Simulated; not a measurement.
**GeH/GeH (chair bilayer): the gap up the ladder of methods**

Aim: the gap of GeH/GeH (chair bilayer) at several levels of theory on one structure, with the time that each takes.

Calculated with an electronic-structure code; density functionals, hybrids and G0W0, plane waves, PAW.

## 1. The starting structure

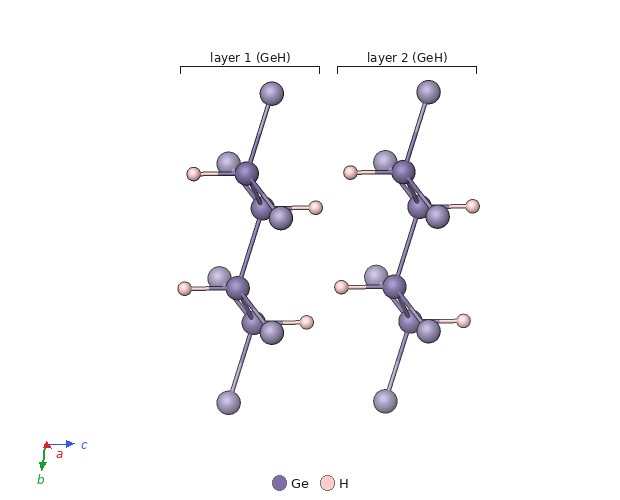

The starting structure, seen from the side, with the c axis across the page (germanium purple, hydrogen pink). 1×2×1 cells are drawn. Some periodic images of atoms are drawn too.

The cell holds 8 atoms: 4 Ge and 4 H. Its edges and angles: a = 3.998 Å, b = 3.998 Å, c = 40.000 Å, α = 90.0°, β = 90.0°, γ = 120.0°. Regions: layer 1 (GeH), 4 atoms (2 Ge and 2 H); layer 2 (GeH), 4 atoms (2 Ge and 2 H). Vacuum lies along c.

The structure was relaxed with PBEsol-D3(BJ). The runs that relaxed it are not among those shown. The Coulomb interaction is cut off across the vacuum.

## 2. PBEsol on the 6×6×1 mesh

Levels along a band path, at the cheap level, show where the edges lie and whether the meshes to come will hold them.

This step: DFT, PBEsol, plane waves, PAW; PAW set soft_1.

input.yaml

```yaml
crystal:
  lattice:
    - [3.998435107, 0.0, 0.0]
    - [-1.9992175535, 3.462746378, 0.0]
    - [0.0, 0.0, 40.0]
  atoms:
    - { symbol: Ge, position: [0.3333333333, 0.6666666667, 0.4520411675] }
    - { symbol: Ge, position: [0.6666666667, 0.3333333333, 0.4337475179] }
    - { symbol: H, position: [0.3333333333, 0.6666666667, 0.4906471677] }
    - { symbol: H, position: [0.6666666667, 0.3333333333, 0.3950850362] }
    - { symbol: Ge, position: [0.3333333333, 0.6666666667, 0.5662524821] }
    - { symbol: Ge, position: [0.6666666667, 0.3333333333, 0.5479588325] }
    - { symbol: H, position: [0.3333333333, 0.6666666667, 0.6049149638] }
    - { symbol: H, position: [0.6666666667, 0.3333333333, 0.5093528323] }
  periodic: [true, true, false]
kpoints:
  mp_grid: { grid: [6, 6, 1] }
  band_path:
    path:
      - [0, 0, 0]
      - [0.5, 0, 0]
      - [0.3333333333333, 0.3333333333333, 0]
      - [0, 0, 0]
    npoints: 10
hamiltonian:
  xc: pbesol
  pseudopotentials: { kind: paw, paw: { folder: soft_1 }, xc_functional: pbe }
scf:
  occupations: { method: fermi_dirac, width: 0.02 }
  n_extra_bands: 6
output:
  eigenvalues: true
  write_density: true
  write_potential: true
  elf: true
  volumetric_format: npy
```

The run is started by

```
dft run input.yaml --threads 4 --pin off --max-ram 17510MiB --backend cpu --events-out ev --progress --plain --runs-dir out
```

Numbers of over 12 decimals in the logs are rounded to 6 here.

What it wrote:

```text
scf.n_extra_bands = 6 over 30 filled bands (N_el = 60.0): the run solves 36 bands
Engine: dft, aarch64-unknown-linux-gnu
Pseudopotentials: kind: paw
Pseudopotential: Ge, paw, valence charge 14, recommended cutoff 420 eV (normal), soft_1/Ge.paw
Pseudopotential: H, paw, valence charge 1, recommended cutoff 420 eV (normal), soft_1/H.paw
Functional definition: PBEsol
  exchange = pbesol_x
  correlation = pbesol_c
Crystal: 8 atoms, lattice volume = 553.823 Å³
Basis set: ecut = 420 eV, 10909 PW (Γ)
Bands: 36, of which v1, the nominal top of the filled ones, is band 30 counted from 1 (29 counted from 0)
Symmetry: 12 space group operations
Space group: P-3m1 (ITA 164), of the structure as read, at distance tolerance 8.2e-5 Å
k-points: 7 of 36
Non-local potential: Ge, projectors of the file, l = 0: 2, l = 1: 2, l = 2: 3, l = 3: 1
Non-local potential: H, projectors of the file, l = 0: 2, l = 1: 1
PAW form: soft (Blöchl's): semilocal exchange-correlation on the pseudo side does not see the compensation charge
PAW frozen core: Ge, regenerated for the run's functional, and the local potential with it (the file was generated under x = pbe(κ = 0.804, μ = 0.219515), c = pbe(β = 0.066725))
PAW one-centre angular grid: Ge, 590 points (default); XC on 64 Gauss nodes
PAW one-centre angular grid: H, 110 points (default); XC on 64 Gauss nodes
Initial density: superposition of atomic densities (neutral atoms: chi_scale 0, normalization atom)
Initial wavefunctions: pseudopotential atomic-orbital guess
Functional: x = pbesol(κ = 0.804, μ = 0.123457), c = pbesol(β = 0.046)
SCF iter   1: F=—  HF=-17076.503234 eV  |F-HF|=—  |Δ(HF+E_count)|=         —  Δρ=2.63e-2  dr2=3.21e0  ethr=3.10e-3  ⟨swp⟩=11.0  Hψ=1323  notcnv=0
preconditioner: auto → Resta (q_TF=auto, 1.884 Å⁻¹)  ε∞=1.6  [insulator: Δε(μ)=1.161 eV  Ē_g=9.237 eV  σ=0.020 eV  W_gap=1.00  n_scr=64 (ndim 8)  ℏωp=7.1 eV  f_vac=0.736  D(μ)=0.00/eV (n_scr^D=0)  ε∞_Penn≈1.6  vacuum switching on, ρ_ref=6.2e-3 e/Å³]
SCF iter   2: F=—  HF=-17075.746285 eV  |F-HF|=—  |Δ(HF+E_count)|=   7.57e-1  Δρ=1.16e-2  dr2=6.57e-1  ethr=3.10e-3  ⟨swp⟩=3.0  Hψ=402  notcnv=0  defer=11
SCF iter   3: F=—  HF=-17075.607174 eV  |F-HF|=—  |Δ(HF+E_count)|=   1.39e-1  Δρ=2.30e-3  dr2=1.55e-1  ethr=1.10e-3  ⟨swp⟩=3.6  Hψ=400  notcnv=0  defer=11
SCF iter   4: F=—  HF=-17075.579942 eV  |F-HF|=—  |Δ(HF+E_count)|=   2.72e-2  Δρ=9.34e-4  dr2=9.46e-3  ethr=2.58e-4  ⟨swp⟩=4.6  Hψ=409  notcnv=0  defer=11
SCF iter   5: F=—  HF=-17075.580485 eV  |F-HF|=—  |Δ(HF+E_count)|=   5.43e-4  Δρ=3.17e-4  dr2=4.28e-4  ethr=1.58e-5  ⟨swp⟩=3.1  Hψ=424  notcnv=0  defer=11
SCF iter   6: F=—  HF=-17075.581059 eV  |F-HF|=—  |Δ(HF+E_count)|=   5.73e-4  Δρ=5.11e-5  dr2=1.51e-5  ethr=7.14e-7  ⟨swp⟩=3.0  Hψ=500  notcnv=0  defer=11
SCF iter   7: F=—  HF=-17075.581095 eV  |F-HF|=—  |Δ(HF+E_count)|=   3.67e-5  Δρ=1.49e-5  dr2=1.33e-6  ethr=2.52e-8  ⟨swp⟩=2.4  Hψ=469  notcnv=0  defer=11
SCF iter   8: F=—  HF=-17075.581097 eV  |F-HF|=—  |Δ(HF+E_count)|=   2.07e-6  Δρ=4.36e-6  dr2=1.02e-7  ethr=2.21e-9  ⟨swp⟩=2.9  Hψ=494  notcnv=0  defer=11
SCF iter   9: F=-17075.581098 eV  HF=-17075.581098 eV  |F-HF|=1.62e-9  |Δ(HF+E_count)|=   3.28e-7  Δρ=1.23e-6  dr2=9.25e-9  ethr=1.67e-10  ⟨swp⟩=15.1  Hψ=1197  notcnv=0
SCF 1 converged in 9 iterations: F = -17075.581098 eV  dr2 = 9.25e-9
[...]
NSCF: frozen V_eff on 31 k-points
WARN: The output density's exchange-correlation potential varies sharply where the density is thin. Do not read a vacuum level from v_tot or v_xc, or from such a field of the output density. On a cell that repeats whose density bears no net charge and no dipole along the vacuum's axis use v_es (v_loc + v_h of the components); under efield.dipole_correction with no amplitude use v_es + v_field, which holds any externa [...]
SCF converged after 9 iterations
Free energy (F): -17075.581098 eV
Harris-Foulkes:  -17075.581098 eV  (|F-HF|=1.62e-9)
Internal energy: -17075.581098 eV  (E = F + TS)
E sigma→0 (E₀):  -17075.581098 eV
Fermi energy:    -4.263639 eV
--- Per-component energies (eV) ---
  E_band       = -1346.298835
  E_kinetic    = 423.028710
  E_local      = -180569.984180  (includes V_loc(G=0)·N_el)
  E_nonlocal   = 884.069104
  E_hartree    = 89698.847739
  E_xc         = -317.310974
  E_vxc        = -303.562640  (∫ρ·V_xc dr)
  E_paw        = -7896.252835  (= ΣΔE_a)
  E_vpaw       = -1177.550695  (= ΣTr[D̂ρ^β])
  E_aug_tail   = -0.003546  (compensation charges beyond the density's cutoff)
  E_ewald      = 80698.353133
  E_core_change = 3.671751  (= ΣΔE_core)
  E_smearing   = -0.000000  (= −TS)
  E_closure    = 0.000000  (closes the sum)
  Σ components = -17075.581098   (vs F -17075.581098, Δ=0.00e0)
--- Band table (eV; the first three rows and the last of 7) ---
  k-point 0: bands = [... 26 lower, -4.9132, -4.9132, -4.8228, -4.8228, -3.7185, -3.4422, -1.0753 (-1.0753°), -0.7330, ... 2 higher]
  k-point 1: bands = [... 26 lower, -6.9195, -6.3598, -5.4642, -5.3655, -2.4459, -2.2617, -1.1372 (-1.1372°), -0.6071 (-0.6071°), ... 2 higher]
  k-point 2: bands = [... 26 lower, -7.4837, -7.2334, -6.2175, -6.1126, -2.9602, -2.6126, -1.1328, -0.5833 (-0.5833°), ... 2 higher]
  k-point 6: bands = [... 26 lower, -8.3676, -8.2257, -7.5710, -7.5710, -1.3532, -0.9189, -0.9189, -0.0070, ... 2 higher]
  ° read free of the cell's end (the report's vacuum.weakly_bound_levels)
```

Run time: 7.6 s. Hardware: 4 threads of Arm Neoverse V1, shared host; peak memory 0.93 GiB.

Reading the cycles: dr2 is the Hartree energy of the density residual (eV), the measure of convergence; HF is the Harris–Foulkes estimate of the energy, which meets the free energy F at convergence.

Numbers from this step:

```
filled bands                    : 30
gap                             : 1.104 eV
valence top at                  : Γ
conduction bottom at            : Γ
least direct gap                : 1.104 eV
cell height                     : 40.00 Å
thickness between outer atoms   : 8.393 Å
ionisation potential (top face) : 4.823 eV
electron affinity (top face)    : 3.719 eV
```

The gap is direct, at Γ.

## 3. PBEsol+SOC on the 6×6×1 mesh

Spin-orbit coupling can split or shift the edges; a non-collinear run measures by how much.

This step: DFT, PBEsol with spin-orbit coupling, plane waves, PAW; PAW set soft_1.

input.yaml: that of step 2 with these lines changed.

```diff
@@ -18,19 +18,14 @@
   band_path:
-    path:
-      - [0, 0, 0]
-      - [0.5, 0, 0]
-      - [0.3333333333333, 0.3333333333333, 0]
-      - [0, 0, 0]
-    npoints: 10
+    path: [[0.0, 0.0, 0.0], [0.5, 0.0, 0.0], [0.3333333333, 0.3333333333, 0.0]]
+    npoints: 1
 hamiltonian:
   xc: pbesol
-  pseudopotentials: { kind: paw, paw: { folder: soft_1 }, xc_functional: pbe }
+  pseudopotentials: { kind: paw_fr, paw: { folder: soft_1 }, xc_functional: pbe }
 scf:
   occupations: { method: fermi_dirac, width: 0.02 }
-  n_extra_bands: 6
+  n_extra_bands: 12
+magnetization:
+  noncollinear: true
+  spin_orbit: true
 output:
   eigenvalues: true
-  write_density: true
-  write_potential: true
-  elf: true
-  volumetric_format: npy
```

What it wrote:

```text
[...]
non-collinear run that drives no moment, with spin-orbit: no starting moment large enough to seed its density (crystal.atoms[].spin), no starting occupations that ask for one, no magnetisation constraint and no magnetic field, so the semilocal B_xc is pinned to zero
Crystal: 8 atoms, lattice volume = 553.823 Å³
Basis set: ecut = 420 eV, 10909 PW (Γ)
Bands: 72, of which v1, the nominal top of the filled ones, is band 60 counted from 1 (59 counted from 0)
Symmetry: 12 space group operations + 12 with time reversal
[...]
k-points: 7 of 36
Projection manifold: j_resolved (fully-relativistic pseudo-atomic orbitals)
[...]
SCF iter   1: F=—  HF=-17076.877510 eV  |F-HF|=—  |Δ(HF+E_count)|=         —  Δρ=2.63e-2  dr2=3.19e0  dr2_m=0.00e0 (ungated)  ethr=3.10e-3  |M|=0.00e0 ∫|m|=0.00e0 μB  |m|>n=0.0e0 m-floor=0.0e0 τ_xc=0.0e0  β_m=0.30  ⟨swp⟩=10.1  Hψ=1435  notcnv=0
[...]
site 4: m = (+0.0000, +0.0000, +0.0000) μB, |m| = 0.0000 μB  (R = 0.64 Å)
  site 5: m = (+0.0000, +0.0000, +0.0000) μB, |m| = 0.0000 μB  (R = 0.64 Å)
  site 6: m = (+0.0000, +0.0000, +0.0000) μB, |m| = 0.0000 μB  (R = 0.64 Å)
  site 7: m = (+0.0000, +0.0000, +0.0000) μB, |m| = 0.0000 μB  (R = 0.64 Å)
Free energy (F): -17075.957750 eV
[...]
Internal energy: -17075.957750 eV  (E = F + TS)
E sigma→0 (E₀):  -17075.957750 eV
Fermi energy:    -4.220636 eV
[...]
--- Band table (eV; the first three rows and the last of 7) ---
  k-point 0: bands = [... 56 lower, -4.8170, -4.8170, -4.7247, -4.7247, -3.7168, -3.7168, -3.4420, -3.4420, ... 8 higher]
  k-point 1: bands = [... 56 lower, -5.4618, -5.4618, -5.3630, -5.3630, -2.4464, -2.4464, -2.2618, -2.2618, ... 8 higher]
  k-point 2: bands = [... 56 lower, -6.2155, -6.2155, -6.1111, -6.1111, -2.9592, -2.9592, -2.6117, -2.6117, ... 8 higher]
  k-point 6: bands = [... 56 lower, -7.5838, -7.5838, -7.5561, -7.5561, -1.3524, -1.3524, -0.9272, -0.9272, ... 8 higher]
  ° read free of the cell's end (the report's vacuum.weakly_bound_levels)
[key lines of the parts left out:]
SCF converged after 9 iterations
Magnetization: |M| = 0.0000 μB,  M = (+0.0000, +0.0000, +0.0000) μB
```

It took 29 s on 4 threads; peak memory 2.4 GiB.

Numbers from this step:

* gap: 1.008 eV
* valence top at: Γ
* conduction bottom at: Γ
* least direct gap: 1.008 eV
* cell height: 40.00 Å
* thickness between outer atoms: 8.393 Å
* ionisation potential (top face): 4.725 eV
* electron affinity (top face): 3.717 eV

The gap stands −0.10 eV against PBEsol.

## 4. HSE06 on the 3×3×1 mesh

HSE06 mixes in a quarter of exact exchange at short range. Exchange couples all pairs of k points, which makes a full band path dear, so levels are read on the mesh and at chosen points.

This step: DFT, HSE06, plane waves, PAW; PAW set soft_1.

input.yaml: that of step 3 with these lines changed.

```diff
@@ -16,3 +16,3 @@
 kpoints:
-  mp_grid: { grid: [6, 6, 1] }
+  mp_grid: { grid: [3, 3, 1] }
   band_path:
@@ -21,10 +21,7 @@
 hamiltonian:
-  xc: pbesol
-  pseudopotentials: { kind: paw_fr, paw: { folder: soft_1 }, xc_functional: pbe }
+  xc: hse06
+  pseudopotentials: { kind: paw, paw: { folder: soft_1 } }
 scf:
-  occupations: { method: fermi_dirac, width: 0.02 }
-  n_extra_bands: 12
-magnetization:
-  noncollinear: true
-  spin_orbit: true
+  occupations: { method: fixed }
+  n_extra_bands: 6
 output:
```

What it wrote:

```text
[...]
davidson cushion auto → on  (no smearing: the cushion is to keep the highest requested band from converging to the state above it; pin scf.eigensolver.cushion to override)
Crystal: 8 atoms, lattice volume = 553.823 Å³
Basis set: ecut = 420 eV, 10909 PW (Γ)
Bands: 36, of which v1, the nominal top of the filled ones, is band 30 counted from 1 (29 counted from 0)
[... 1 set-up line as in the run before ...]
[...]
k-points: 3 of 9
[...]
Internal energy: -17245.554284 eV  (E = F + TS)
E sigma→0 (E₀):  -17245.554284 eV
Fermi energy:    -5.226180 eV
[...]
--- Band table (eV) ---
  k-point 0: bands = [... 26 lower, -5.3207, -5.3207, -5.2262, -5.2262, -3.1608, -2.9762, -0.8063, -0.4868, ... 2 higher]
  k-point 1: bands = [... 26 lower, -8.2632, -7.9477, -6.7078, -6.5998, -2.5042, -2.1429, -0.6520, -0.1558, ... 2 higher]
  k-point 2: bands = [... 26 lower, -8.9494, -8.8077, -8.3244, -8.3244, -0.8927, -0.3847, -0.3847, 0.4635, ... 2 higher]
  the weakly bound empty levels are not read free of the cell's end (exact_exchange)
[key lines of the parts left out:]
Free energy (F): -17245.554284 eV
```

It took 72 s on 4 threads; peak memory 3.9 GiB; 4.5 min of CPU time.

Numbers from this step:

| Property | Result |
| --- | --- |
| gap | 2.065 eV |
| valence top at | Γ |
| conduction bottom at | Γ |
| least direct gap | 2.065 eV |
| ionisation potential (top face) | 5.226 eV |
| electron affinity (top face) | 3.161 eV |

The gap stands +0.96 eV against PBEsol.

## 5. G0W0@PBEsol, 6×6×1 mesh, 512 empty bands, screening to 55 eV, PAW set soft_1 files

Now the one-shot GW correction: screening in the RPA, then the self-energy of the levels asked for. This step takes PAW set soft_1 files.

This step: G0W0 on PBEsol, plane waves, PAW; PAW set soft_1.

input.yaml: that of step 4 with these lines changed.

```diff
@@ -16,13 +16,14 @@
 kpoints:
-  mp_grid: { grid: [3, 3, 1] }
-  band_path:
-    path: [[0.0, 0.0, 0.0], [0.5, 0.0, 0.0], [0.3333333333, 0.3333333333, 0.0]]
-    npoints: 1
+  mp_grid: { grid: [6, 6, 1] }
 hamiltonian:
-  xc: hse06
-  pseudopotentials: { kind: paw, paw: { folder: soft_1 } }
+  xc: pbesol
+  pseudopotentials: { kind: paw, paw: { folder: soft_1 }, xc_functional: pbe }
 scf:
   occupations: { method: fixed }
-  n_extra_bands: 6
-output:
-  eigenvalues: true
+  convergence: { dr2_threshold: 1.0e-10 }
+gw:
+  n_empty_bands: 512
+  ecut_chi: 55.0
+  qp_bands: [v2, c2]
+  qp_kpoints: band_edges
+  screening: { model: contour_deformation }
```

What it wrote:

```text
[...]
Crystal: 8 atoms, lattice volume = 553.823 Å³
Basis set: ecut = 420 eV, 10909 PW (Γ)
Bands: 38, of which v1, the nominal top of the filled ones, is band 30 counted from 1 (29 counted from 0)
[... 1 set-up line as in the run before ...]
[...]
k-points: 7 of 36
[...]
1    32     -2.2617    -9.0036    -3.4634   -13.0643  0.7189    -1.6324    -1.6644  root
[...]
3    29     -6.5095   -15.1286     1.6732   -13.0884  0.7017    -6.8865    -6.8764  root
     3    30     -6.4030   -15.2391     1.6441   -13.2379  0.7035    -6.7690    -6.7601  root
     3    31     -3.0403    -7.8978    -3.3458   -11.7155  0.7276    -2.5524    -2.5686  root
     3    32     -2.9389    -8.0696    -3.4149   -11.9886  0.7247    -2.4152    -2.4348  root
[key lines of the parts left out:]
SCF converged after 11 iterations
Free energy (F): -17075.581098 eV
Fermi energy:    -4.822879 eV
```

The job ended after 5.3 min (4 threads; peak memory 4.4 GiB).

This step gave:

* bands summed: 542
* plane waves in the screening matrix: 559
* G0W0 gap on the mesh: 2.094 eV
* k of the valence top: 0, 0, 0
* k of the conduction bottom: 0, 0, 0
* starting gap on the mesh: 1.104 eV
* least direct G0W0 gap on the computed points: 2.094 eV

The gap on the mesh goes from 1.10 eV to 2.09 eV, a correction of +0.99 eV. Between the two edge states, bare exchange in place of the xc potential would open the gap by 5.16 eV, and correlation takes back 4.17 eV.

## 6. The ladder

Times are wall times on 4 threads of Arm Neoverse V1, shared host, good to a factor of about two. G0W0 rows are gaps on the mesh, lowered by the amount that the mesh misses the start's edges, a rough step that assumes the same correction there, and left as they are where G0W0 moved an edge. Each GW time includes its own self-consistent start, and the row with a band path holds that path's cost.

| level | mesh | empty bands, cutoff | gap (eV) | least direct gap (eV) | time |
| --- | --- | --- | --- | --- | --- |
| PBEsol | 6×6×1 | - | 1.10 | 1.10 | 7.6 s |
| PBEsol+SOC | 6×6×1 | - | 1.01 | 1.01 | 29 s |
| HSE06 | 3×3×1 | - | 2.07 | 2.07 | 72 s |
| G0W0@PBEsol | 6×6×1 | 512, 55 eV | 2.09 | - | 5.3 min |

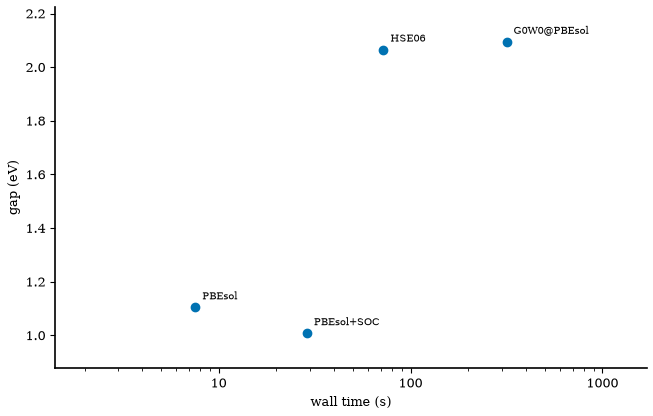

Gap against wall time for each level.

## 7. What came out

```yaml
pbesol: 1.10 eV
pbesol_soc: 1.01 eV
hse06: 2.07 eV
g0w0_pbesol: 2.09 eV (542 bands)
how_g0w0_is_read: gap on the mesh, lowered by the amount that the mesh misses the start's edges, a rough step that assumes the same correction there
known_limits: not at the basis limit; coarse mesh for a sheet; no spin-orbit coupling
```

What this shows: The lowest rung within 0.25 eV of G0W0@PBEsol is HSE06 (2.07 eV). Of the functionals, HSE06 lies nearest G0W0@PBEsol (−0.03 eV), at 0.23 times its time. Spin-orbit coupling changes the PBEsol gap by −0.10 eV; only rows marked SOC hold it. Bands and cutoff are finite, so the gap is not at the basis limit. The miss can reach some tenths of an eV and take either sign; the mesh is an error of its own. The mesh in the plane is coarse for a sheet; gap and any exciton binding can still move on denser ones.

[Paths, hosts, dates, memory and timing lines, banners, echoed tables and standing remarks are left out of the program output.]

[Logs are printed without paths, hosts, clocks, repeated set-up lines and the standing remarks that a program may print on its own settings, such as how far it seeks lower states.]

[Runs of the session that timed out or met a known fault of the program may be left out.]

[Cells called generated may have been cut or substituted from an entry of the Crystallography Open Database or the Materials Project.]

[Hosts, paths, dates, database ids (printed as entryN), source tags and the programs' standing remarks are cut or masked in the printed files.]
